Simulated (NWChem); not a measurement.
**Run report: CuNH2, single-point calculation**

The run: single-point calculation of CuNH2. Method and program: SVWN5/aug-cc-pVDZ, RKS (NWChem 7.3.0).

The run did not end well. The geometry comes from this level: PBE0-D4/def2-TZVP.

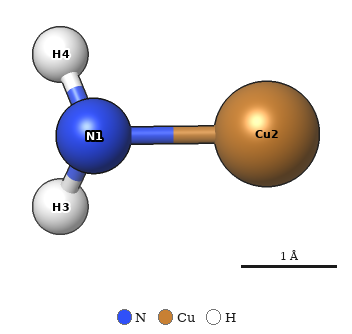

The structure as given in the input (ball-and-stick view, seen on its broad side; atoms are numbered from 1 in the order of the input). Sticks mark near contacts.

Input file
```
start cuh2n
title "CuH2N"
memory 2200 mb
charge 0

geometry units angstrom noautosym nocenter noautoz
 N    -0.277300    0.250900    0.117500
 Cu    1.383600   -0.301600    0.652600
 H    -0.862400   -0.581500    0.055500
 H    -0.188400    0.571900   -0.845900
end

basis spherical bse
 * library aug-cc-pVDZ
end

dft
 xc slater vwn_5
 grid fine
 convergence energy 1e-08
 maxiter 100
 mulliken
 noprint "final vectors analysis"
end

task dft energy
```

Run on 1 thread of Intel Xeon (Sapphire Rapids), 16 GiB of memory available, shared host.

Command:
```bash
nwchem cuh2n.nw > cuh2n.out
```

Output
```
Northwest Computational Chemistry Package (NWChem) 7.3.0
             --------------------------------------------------------

           Job information
           ---------------

    nwchem branch   = 7.3.0
    use scalapack   = T
    input           = cuh2n.nw
    prefix          = cuh2n.
    data base       = ./cuh2n.db
    status          = startup
    nproc           =        1

           Memory information
           ------------------

    heap     =     72089594 doubles =      550.0 Mbytes
    stack    =     72089599 doubles =      550.0 Mbytes
    global   =    144179200 doubles =     1100.0 Mbytes (distinct from heap & stack)
    total    =    288358393 doubles =     2200.0 Mbytes
    verify   = yes
    hardfail = no

           Directory information
           ---------------------

  0 permanent = .
  0 scratch   = .

                                NWChem Input Module
                                -------------------

                                       CuH2N
                                       -----

 Scaling coordinates for geometry "geometry" by  1.889725989
 (inverse scale =  0.529177249)

                             Geometry "geometry" -> ""
                             -------------------------

 Output coordinates in angstroms (scale by  1.889725989 to convert to a.u.)

  No.       Tag          Charge          X              Y              Z
 ---- ---------------- ---------- -------------- -------------- --------------
    1 N                    7.0000    -0.27730000     0.25090000     0.11750000
    2 Cu                  29.0000     1.38360000    -0.30160000     0.65260000
    3 H                    1.0000    -0.86240000    -0.58150000     0.05550000
    4 H                    1.0000    -0.18840000     0.57190000    -0.84590000

      Atomic Mass
      -----------

      N                 14.003070
      Cu                62.929800
      H                  1.007825

 Effective nuclear repulsion energy (a.u.)      79.3977310746

            Nuclear Dipole moment (a.u.)
            ----------------------------
        X                 Y               Z
 ---------------- ---------------- ----------------
    70.1702502709   -13.2275150023    35.8244804285

            XYZ format geometry
            -------------------
     4
 geometry
 N                    -0.27730000     0.25090000     0.11750000
 Cu                    1.38360000    -0.30160000     0.65260000
 H                    -0.86240000    -0.58150000     0.05550000
 H                    -0.18840000     0.57190000    -0.84590000

 ==============================================================================
                                internuclear distances
 ------------------------------------------------------------------------------
       center one      |      center two      | atomic units |  angstroms
 ------------------------------------------------------------------------------
    2 Cu               |   1 N                |     3.45886  |     1.83035
    3 H                |   1 N                |     1.92629  |     1.01935
    4 H                |   1 N                |     1.92630  |     1.01935
 ------------------------------------------------------------------------------
                         number of included internuclear distances:          3
 ==============================================================================

 ==============================================================================
                                 internuclear angles
 ------------------------------------------------------------------------------
        center 1       |       center 2       |       center 3       |  degrees
 ------------------------------------------------------------------------------
    2 Cu               |   1 N                |   3 H                |   106.99
    2 Cu               |   1 N                |   4 H                |   106.99
    3 H                |   1 N                |   4 H                |   104.46
 ------------------------------------------------------------------------------
                            number of included internuclear angles:          3
 ==============================================================================

 Summary of "ao basis" -> "" (spherical)
 ------------------------------------------------------------------------------
       Tag                 Description            Shells   Functions and Types
 ---------------- ------------------------------  ------  ---------------------
 *                        aug-cc-pVDZ                 on all atoms

                                 NWChem DFT Module
                                 -----------------

                                       CuH2N

                      Basis "ao basis" -> "ao basis" (spherical)
                      -----
  [basis functions not shown]

 Summary of "ao basis" -> "ao basis" (spherical)
 ------------------------------------------------------------------------------
       Tag                 Description            Shells   Functions and Types
 ---------------- ------------------------------  ------  ---------------------
 N                        aug-cc-pVDZ                9       23   4s3p2d
 Cu                       aug-cc-pVDZ               19       59   7s6p4d2f
 H                        aug-cc-pVDZ                5        9   3s2p

 Summary of "ao basis" -> "ao basis" (spherical)
 ------------------------------------------------------------------------------
       Tag                 Description            Shells   Functions and Types
 ---------------- ------------------------------  ------  ---------------------
 N                        aug-cc-pVDZ                9       23   4s3p2d
 Cu                       aug-cc-pVDZ               19       59   7s6p4d2f
 H                        aug-cc-pVDZ                5        9   3s2p

  Caching 1-el integrals
  itol2e modified to match energy
  convergence criterion.
  tol_rho modified to match energy
  convergence criterion.

            General Information
            -------------------
          SCF calculation type: DFT
          Wavefunction type:  closed shell.
          No. of atoms     :     4
          No. of electrons :    38
           Alpha electrons :    19
            Beta electrons :    19
          Charge           :     0
          Spin multiplicity:     1
          Use of symmetry is: off; symmetry adaption is: off
          Maximum number of iterations: 100
          AO basis - number of functions:   100
                     number of shells:    38
          Convergence on energy requested:  1.00D-08
          Convergence on density requested:  1.00D-05
          Convergence on gradient requested:  5.00D-04

              XC Information
              --------------
                        Slater Exchange Functional  1.000 local
                      VWN V Correlation Functional  1.000 local

             Grid Information
             ----------------
          Grid used for XC integration:  fine
          Radial quadrature: Mura-Knowles
          Angular quadrature: Lebedev.
          Tag              B.-S. Rad. Rad. Pts. Rad. Cut. Ang. Pts.
          ---              ---------- --------- --------- ---------
          N                   0.65       70          13.0       590
          Cu                  1.35      140          15.0       974
          H                   0.35       60          15.0       590
          Grid pruning is: on
          Number of quadrature shells:   330
          Spatial weights used:  Erf1

          Convergence Information
          -----------------------
          Convergence aids based upon iterative change in
          total energy or number of iterations.
          Levelshifting, if invoked, occurs when the
          HOMO/LUMO gap drops below (HL_TOL):  1.00D-02
          DIIS, if invoked, will attempt to extrapolate
          using up to (NFOCK): 10 stored Fock matrices.

                    Damping( 0%)  Levelshifting(0.5)       DIIS
                  --------------- ------------------- ---------------
          dE  on:    start            ASAP                start
          dE off:    2 iters        100 iters           100 iters

      Screening Tolerance Information
      -------------------------------
          Density screening/tol_rho:  1.00D-11
          AO Gaussian exp screening on grid/accAOfunc:  18
          CD Gaussian exp screening on grid/accCDfunc:  20
          XC Gaussian exp screening on grid/accXCfunc:  20
          Schwarz screening/accCoul:  1.00D-09

      Superposition of Atomic Density Guess
      -------------------------------------

 Sum of atomic energies:       -1694.26043061

      Non-variational initial energy
      ------------------------------

 Total energy =   -1694.340438
 1-e energy   =   -2515.861272
 2-e energy   =     742.123103
 HOMO         =      -0.371797
 LUMO         =      -0.158909

   Time after variat. SCF:     32.7

     ---------------------------------------------
      Total Density - Mulliken Population Analysis
     ---------------------------------------------

    Atom       Charge   Shell Charges
 -----------   ------   -------------------------------------------------------
    1 N    7     7.57   2.00  0.82  0.71 -0.06  2.43  1.55  0.12  0.01 -0.01
    2 Cu  29    28.72   2.00  2.00  2.01  0.03  0.55  0.09 -0.00  6.00  6.00  0.02  0.04  0.01 -0.00  9.66  0.01  0.30 -0.00  0.00  0.01
    3 H    1     0.85   0.64  0.15  0.01  0.05  0.00
    4 H    1     0.85   0.64  0.15  0.01  0.05  0.00
   Time prior to 1st pass:     32.7

 Grid_pts file          = ./cuh2n.gridpts.0
 Record size in doubles =  12289        No. of grid_pts per rec  =   3070
 Max. records in memory =    117        Max. recs in file   = *********

           Memory utilization after 1st SCF pass:
           Heap Space remaining (MW):       37.09            37087546
          Stack Space remaining (MW):       72.09            72088948

   convergence    iter        energy       DeltaE   RMS-Dens  Diis-err    time
 ---------------- ----- ----------------- --------- --------- ---------  ------
 d= 0,ls=0.0,diis     1  -1693.0785951923 -1.77D+03  3.54D-01  3.23D+00    63.8
 d= 0,ls=0.0,diis     2  -1659.8692648071  3.32D+01  3.51D-01  1.70D+02    95.2
 d= 0,ls=0.0,diis     3  -1692.8774816134 -3.30D+01  1.76D-02  2.84D+00   126.0
 d= 0,ls=0.0,diis     4  -1693.0451626729 -1.68D-01  7.28D-03  2.06D+00   156.9
 d= 0,ls=0.0,diis     5  -1693.2868791302 -2.42D-01  4.37D-03  6.42D-02   188.1
  Resetting Diis
 d= 0,ls=0.0,diis     6  -1693.2927198321 -5.84D-03  1.65D-03  3.16D-02   218.7
```

What the run reported

- outcome: stopped at the time limit
- basis functions: 100
- wall time: 3.7 min
- peak memory: 0.15 GiB

The run was cut off by its time limit, so the output is incomplete.
